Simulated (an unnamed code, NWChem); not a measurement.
**Ligand exchange: C4H9I + SiH3(InH2) → C4H12Si + InH2I**

Gas-phase species: C4H9I `CC(C)(C)I`, singlet; SiH3(InH2), singlet; C4H12Si `CC(C)(C)[SiH3]`, singlet; InH2I `[InH2][I]`, singlet. The partners trade I for SiH3: C–I and In–SiH3 bonds give way to C–SiH3 and In–I.

Shapes, held fixed at every level: PBE0-D4/def2-TZVP. Programs: the unnamed code. Electronic energies: no zero-point or thermal term.

| level | kind | ΔE (kJ/mol) | less CCSD(T)/def2-TZVPP |
| --- | --- | --- | --- |
| HF/def2-TZVPP | Hartree–Fock | -166.4 | -29.8 |
| PBE-D4/def2-TZVPP | GGA | -130.8 | +5.8 |
| wB97M-V/def2-TZVPP | range-separated hybrid | -146.4 | -9.8 |
| B2PLYP/def2-TZVPP | double hybrid | -142.7 | -6.1 |
| CCSD(T)/def2-SVP | coupled cluster or CI | -148.3 | -11.7 |
| CCSD/def2-SVP | coupled cluster or CI | -151.6 | -15.0 |
| CCSD(T)/def2-TZVPP | coupled cluster or CI | -136.6 | 0.0 |

The highest level, CCSD(T)/def2-TZVPP, gives ΔE = -136.6 kJ/mol; the levels span -166.4 to -130.8. The column of differences is taken from that level and isn't an error. No measured value is set beside it here. For atoms past krypton def2 sets carry core potentials with scalar relativity. Outer-core shells of I, In are correlated, in sets that cover them unevenly.

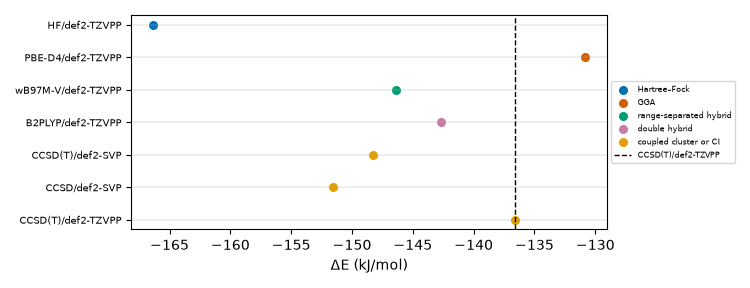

The values of the table, level by level.

Time and hardware: 23 timed runs behind this (inputs of 4 to 17 atoms) took 1.1 s to 4.3 min of wall time each (median 5.5 s), on 1 to 4 threads of various AMD EPYC and Intel Xeon processors (where recorded), plus one NVIDIA H100 GPU for 6 of the runs. Some hosts and some GPUs were shared, and the unnamed code was a development build.
